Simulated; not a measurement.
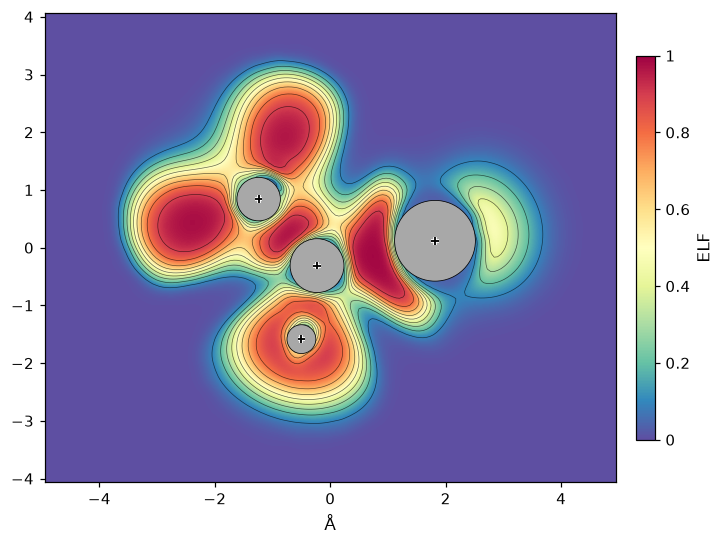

The electron localisation function on a plane through atoms (crosses mark nuclei in the plane; grey discs cover the cores).

Method: RKS PBE0-D4/def2-TZVPP.

Candidates:
A. C2H7BO
B. CH5BFSi (charge +1)
C. C2H6Al (charge +1)

**Which system is this?**

Candidate B: CH5BFSi on the plane of atoms C1, B2 and F3, which holds C, B, F and Si. B–F (1.30 Å): the ELF peaks at about 0.85 between the atoms (a polar covalent bond). C–B (1.53 Å): the ELF peaks at about 0.95 between the atoms, as expected for localised, covalent bonding.

Run times: 3 timed runs behind this (PBE0-D4/def2-TZVPP; inputs of 9 to 11 atoms) took 1.8 to 3.2 s of wall time each, on 2 to 4 threads of Arm Neoverse V1 or Arm Neoverse V2. The hosts were shared, and the program was a development build.
